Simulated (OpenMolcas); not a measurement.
Run report: SiH₄, geometry relaxation (part 1 of 4)

The run: geometry relaxation of SiH₄. Method and program: CASSCF/aug-cc-pVDZ (OpenMolcas 26.06).

The geometry comes from this level: PBE0-D4/def2-TZVP.

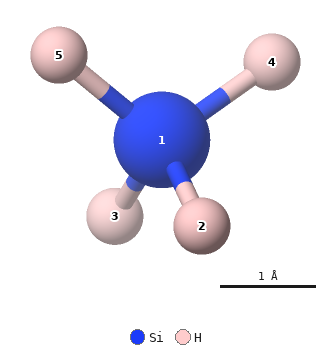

The input geometry (ball-and-stick view, seen at a tilt; atoms are numbered from 1 in the order of the input). Bond lengths as drawn: H–Si 1.48 Å.

## The input
```
>>> EXPORT MOLCAS_PRINT=2

&GATEWAY
  Coord=geom.xyz
  Basis=aug-cc-pVDZ
  Group=NoSym
  RICD
>>> COPY $CurrDir/step2.RasOrb $Project.RasOrb
>>> EXPORT MOLCAS_MAXITER=40
>>> Do While

&SEWARD

&RASSCF
  FileOrb=$Project.RasOrb
  Spin=1
  Nactel=8 0 0
  Inactive=5
  Ras2=8
  OrbListing=Nothing

&SLAPAF
>>> EndDo
```

## File geom.xyz
```
5

Si     0.000000     0.000000    -0.000100
H      0.967600    -0.688400     0.890900
H     -1.331000     0.044900     0.656000
H     -0.105100    -0.740300    -1.282600
H      0.468500     1.383800    -0.264200
```

Launched with:
```bash
export MOLCAS_MEM=1860
pymolcas step5.input > step5.log
```

## Log
```
--- Start Module: gateway ---

                                              &GATEWAY

                       available to each process: 1.9 GB of memory, 1 thread

++    Symmetry information:
      ---------------------

                    Character Table for C1

                             E
                    a        1  x, y, xy, Rz, z, xz, Ry, yz, Rx, I
--

++    Basis set information:
      ----------------------

      Basis set label: SI.AUG-CC-PVDZ.........

      Electronic valence basis set:
      ------------------
      Associated Effective Charge  14.000000 au
      Associated Actual Charge     14.000000 au
      Nuclear Model: Point charge

      Shell  nPrim  nBasis  Cartesian Spherical Contaminant
         s      13       5        X
         p       9       4        X
         d       2       2                 X

      Basis set label: H.AUG-CC-PVDZ.........

      Electronic valence basis set:
      ------------------
      Associated Effective Charge   1.000000 au
      Associated Actual Charge      1.000000 au
      Nuclear Model: Point charge

      Shell  nPrim  nBasis  Cartesian Spherical Contaminant
         s       5       3        X
         p       2       2        X
--

++    Molecular structure info:
      -------------------------

                    ************************************************
                    **** Cartesian Coordinates / bohr, angstrom ****
                    ************************************************

     Center  Label                x              y              z                     x              y              z
        1      SI1              0.000000       0.000000      -0.000189              0.000000       0.000000      -0.000100
        2      H2               1.828499      -1.300887       1.683557              0.967600      -0.688400       0.890900
        3      H3              -2.515225       0.084849       1.239660             -1.331000       0.044900       0.656000
        4      H4              -0.198610      -1.398964      -2.423763             -0.105100      -0.740300      -1.282600
        5      H5               0.885337       2.615003      -0.499266              0.468500       1.383800      -0.264200

                    ***************************************
                    *    InterNuclear Distances / bohr    *
                    ***************************************

               1 SI1           2 H2            3 H3            4 H4            5 H5
    1 SI1      0.000000
    2 H2       2.805480        0.000000
    3 H3       2.805492        4.580966        0.000000
    4 H4       2.805398        4.581361        4.581384        0.000000
    5 H5       2.805555        4.581317        4.581415        4.581546        0.000000

                    *******************************************
                    *    InterNuclear Distances / angstrom    *
                    *******************************************

               1 SI1           2 H2            3 H3            4 H4            5 H5
    1 SI1      0.000000
    2 H2       1.484596        0.000000
    3 H3       1.484602        2.424143        0.000000
    4 H4       1.484553        2.424352        2.424364        0.000000
    5 H5       1.484636        2.424329        2.424381        2.424450        0.000000

                    **************************************
                    *    Valence Bond Angles / degree    *
                    **************************************
                          Atom centers                 Phi
                      2 H2       1 SI1      3 H3       109.46
                      2 H2       1 SI1      4 H4       109.47
                      2 H2       1 SI1      5 H5       109.47
                      3 H3       1 SI1      4 H4       109.48
                      3 H3       1 SI1      5 H5       109.47
                      4 H4       1 SI1      5 H5       109.48
--

            Nuclear Potential Energy             21.27058826 au

--- Stop Module: gateway /rc=_RC_ALL_IS_WELL_ ---

>>> COPY step2.RasOrb step5.RasOrb

>>> EXPORT MOLCAS_MAXITER = 40

--- Start Module: seward ---

                                              &SEWARD

                       available to each process: 1.9 GB of memory, 1 thread

               SEWARD will generate:
                  Multipole Moment integrals up to order  2
                  Kinetic Energy integrals
                  Nuclear Attraction integrals (point charge)
                  One-Electron Hamiltonian integrals
                  Velocity integrals
                  Orbital angular momentum around (  0.0000   0.0000  -0.0002 )
                  Velocity quadrupole around (  0.0000   0.0000  -0.0002 )
                  RI decomposed two-electron repulsion integrals stored Cholesky style
                   - acCD auxiliary basis
                   - CD Threshold:   1.00E-04

                   Integrals are discarded if absolute value <: 1.00E-14
                   Integral cutoff threshold is set to       <: 1.00E-16

            Nuclear Potential Energy             21.27058826 au

      Basis set specifications :
      Symmetry species         a
      Basis functions           63

--- Stop Module: seward /rc=_RC_ALL_IS_WELL_ ---
--- Module seward spent 1 second ---

--- Start Module: rasscf ---

                                              &RASSCF

                       available to each process: 1.9 GB of memory, 1 thread

      Header of the ONEINT file:
      --------------------------

      OrdInt status: non-squared

      Cartesian coordinates in angstrom:
      -----------------------------------------------------
      No.  Label        X            Y            Z
      -----------------------------------------------------
       1   SI1        0.00000000   0.00000000  -0.00010000
       2   H2         0.96760000  -0.68840000   0.89090000
       3   H3        -1.33100000   0.04490000   0.65600000
       4   H4        -0.10510000  -0.74030000  -1.28260000
       5   H5         0.46850000   1.38380000  -0.26420000
      -----------------------------------------------------
      Nuclear repulsion energy =   21.27058826

++    Wave function specifications:
      -----------------------------

      Number of closed shell electrons          10
      Number of electrons in active shells       8
      Max number of holes in RAS1 space          0
      Max nr of electrons in RAS3 space          0
      Number of inactive orbitals                5
      Number of active orbitals                  8
      Number of secondary orbitals              50
      Spin quantum number                      0.0
      State symmetry                             1
--

++    Orbital specifications:
      -----------------------

      Symmetry species                           1
                                                 a
      Frozen orbitals                            0
      Inactive orbitals                          5
      Active orbitals                            8
      RAS1 orbitals                              0
      RAS2 orbitals                              8
      RAS3 orbitals                              0
      Secondary orbitals                        50
      Deleted orbitals                           0
      Number of basis functions                 63
--

++    CI expansion specifications:
      ----------------------------

      Number of CSFs                          1764
      Number of spin combinations             2485
      Number of determinants                  4900
      Number of root(s) required                 1
      Root chosen for geometry opt.              1
      CI root used                               1

      highest root included in the CI            1
      max. size of the explicit Hamiltonian    200
--

++    Optimization specifications:
      ----------------------------

      RASSCF algorithm: LK RI/DF
      Maximum number of macro iterations       200
      Maximum number of SX iterations          100
      Threshold for RASSCF energy            1.000E-08
      Threshold for max MO rotation          1.000E-01
      Threshold for max BLB element          1.000E-04
      Level shift parameter                  5.000E-01
      Make Quasi-Newton update
--

      The MO-coefficients are taken from the file:
      step5.RasOrb
      Title: RASSCF average (pseudo-natural) orbitals

      Total molecular charge    0.00

      ************************************************************************************************************************
      *                                            Wave function control section                                             *
      ************************************************************************************************************************

                                         RASSCF iterations: Energy and convergence statistics
                                         ----------------------------------------------------

          iter iter root      energy       change     param      element    value   shift minimum  type update hh:mm:ss
 Nr of preliminary CI iterations:   4
 ###############################################################################
 ###    WARNING: Large orbital rotation.                                     ###
 ###############################################################################
      Molecular orbital  10 of symmetry 1 MO space 2  weight is    0.331895
        1   1   50    1  -291.28005057    0.00E+00   3.75E-01*   8  50 1  2.39E-02*  0.00   0.00    SX    NO    0:00:00
        2   4   16    1  -291.28818291   -8.13E-03* -1.24E-01*   9  46 1  5.88E-03*  0.00   0.00    SX    NO    0:00:00
        3   3   15    1  -291.29036549   -2.18E-03*  9.78E-02    7  51 1 -2.65E-03*  0.00   0.00    SX    NO    0:00:00
        4   4   13    1  -291.29205462   -1.69E-03* -1.04E-01*   7  51 1 -4.25E-03*  0.00   0.00    SX    NO    0:00:00
        5   4   16    1  -291.29498572   -2.93E-03* -8.88E-02    7  51 1 -6.36E-03*  0.00   2.43    LS   YES    0:00:00
        6   4   13    1  -291.29709261   -2.11E-03* -8.27E-02    7  51 1 -5.96E-03*  0.00   1.64    QN   YES    0:00:00
        7   4   11    1  -291.29820105   -1.11E-03*  3.57E-02    7  23 1  2.01E-03*  0.00   1.25    QN   YES    0:00:00
        8   3   11    1  -291.29851367   -3.13E-04*  2.72E-02    7  44 1  1.41E-03*  0.00   1.87    LS   YES    0:00:00
        9   3   11    1  -291.29860099   -8.73E-05* -1.81E-02    7  51 1  2.06E-03*  0.00   1.16    QN   YES    0:00:00
       10   4   10    1  -291.29871375   -1.13E-04* -1.87E-02    7  51 1  9.09E-04*  0.00   2.14    LS   YES    0:00:00
       11   4   10    1  -291.29875841   -4.47E-05* -8.52E-03    7  23 1 -1.02E-03*  0.00   1.11    QN   YES    0:00:00
       12   3   10    1  -291.29879331   -3.49E-05* -8.90E-03    7  34 1  4.72E-04*  0.00   2.11    LS   YES    0:00:00
       13   4    9    1  -291.29880665   -1.33E-05*  1.96E-03    7  21 1 -5.94E-04*  0.00   1.06    QN   YES    0:00:00
       14   3    9    1  -291.29880976   -3.11E-06*  1.13E-03    7  21 1 -2.25E-04*  0.00   1.58    LS   YES    0:00:00
       15   3    9    1  -291.29881025   -4.86E-07* -9.22E-04    7  46 1  7.29E-05   0.00   1.01    QN   YES    0:00:00
       16   3    8    1  -291.29881073   -4.82E-07* -9.61E-04    7  34 1 -4.80E-05   0.00   2.05    LS   YES    0:00:00
       17   3    9    1  -291.29881090   -1.71E-07*  6.27E-04    7  23 1 -9.06E-05   0.00   1.00    QN   YES    0:00:00
       18   3    8    1  -291.29881105   -1.49E-07*  8.29E-04    7  23 1 -4.02E-05   0.00   2.33    LS   YES    0:00:00
       19   3    8    1  -291.29881112   -7.15E-08*  2.60E-04    7  46 1 -3.24E-05   0.00   1.00    QN   YES    0:00:00
       20   3    7    1  -291.29881115   -3.18E-08*  2.65E-04    9  49 1 -1.96E-05   0.00   2.02    LS   YES    0:00:00
       21   3    6    1  -291.29881116   -1.12E-08* -8.95E-05    7  47 1  1.05E-05   0.00   1.03    QN   YES    0:00:00
       22   1    5    1  -291.29881117   -2.86E-09   5.08E-05    7  47 1  4.41E-06   0.00   1.24    QN   YES    0:00:00
      Convergence after 22 iterations
       23   1    5    1  -291.29881117   -6.73E-10   5.08E-05    7  61 1  1.69E-06   0.00   1.24    QN   YES    0:00:00

      ************************************************************************************************************************
                                                      Wave function printout:
                       occupation of active orbitals, and spin coupling of open shells (u,d: Spin up or down)
      ************************************************************************************************************************

      Note: transformation to natural orbitals
      has been made, which may change the order of the CSFs.

      printout of CI-coefficients larger than  0.05 for root  1
      energy=    -291.298811
      conf/sym  11111111     Coeff  Weight
             1  22220000   0.97993 0.96026
            20  22200200  -0.05231 0.00274
            63  22020020  -0.05101 0.00260
            86  u2d200ud   0.05105 0.00261
            88  20222000  -0.05422 0.00294
           104  ud22u00d   0.05001 0.00250

      Natural orbitals and occupation numbers for root  1
      sym 1:   1.986853   1.977490   1.977488   1.977485   0.017578   0.017587   0.017579   0.027939

      ************************************************************************************************************************
      *                                                    Final results                                                     *
      ************************************************************************************************************************

++    Final optimization conditions:
      ------------------------------

      Average CI energy                            -291.29881117
      RASSCF energy for state  1                   -291.29881117
      Super-CI energy                                -0.00000000
      RASSCF energy change                            0.00000000
      Max change in MO coefficients               2.332E-04
      Max non-diagonal density matrix element     5.080E-05
      Maximum BLB matrix element                  1.695E-06
      (orbital pair   7,  61 in symmetry   1)
      Norm of electronic gradient            6.623E-06
--

      Final state energy(ies):
      ------------------------

::    RASSCF root number  1 Total energy:   -291.29881117
      Von Neumann Entropy (Root   1) =  0.32409

      Mulliken population analysis for root number:  1
      -----------------------------------------------

++    Molecular charges:
      ------------------

      Mulliken charges per centre
      ---------------------------

                SI1     H2      H3      H4      H5
      Total   13.9228  1.0193  1.0193  1.0193  1.0193

      N-E      0.0772 -0.0193 -0.0193 -0.0193 -0.0193

      Total electronic charge=   18.000000

      Total            charge=   -0.000000
--

      Expectation values of various properties for root number:  1
      -----------------------------------------------------------

++    Molecular properties:
      ---------------------

      Charge (e):
                      =   -0.0000
      Dipole Moment (debye):
      Origin of the operator (angstrom)=    0.0000    0.0000   -0.0001
                   X=  3.8346E-05               Y= -6.4823E-05               Z= -4.7609E-04           Total=  4.8201E-04
      Quadrupole Moment (debye*angstrom):
      Origin of the operator (angstrom)=    0.0000    0.0000   -0.0001
                  XX= -1.6694E+01              XY=  7.2595E-05              XZ=  3.4713E-05              YY= -1.6694E+01
                  YZ=  1.4031E-04              ZZ= -1.6693E+01
      In traceless form (debye*angstrom)
                  XX= -2.3608E-04              XY=  1.0889E-04              XZ=  5.2070E-05              YY=  2.3467E-05
                  YZ=  2.1047E-04              ZZ=  2.1262E-04
--

      Average orbitals are written to the RASORB file
      Natural orbitals for root   1 are written to the RASORB.1 file
      Spin density orbitals for root   1 are written to the SPDORB.1 file

--- Stop Module: rasscf /rc=_RC_ALL_IS_WELL_ ---
--- Module rasscf spent 3 seconds ---

--- Start Module: slapaf ---

                                              &SLAPAF

                       available to each process: 1.9 GB of memory, 1 thread
```

Run time: the OpenMolcas run behind this (5 atoms in its input) needed 25 s (wall time) on one thread of Intel Xeon Platinum 8259CL (Skylake/Cascade Lake). The host was shared with other jobs.
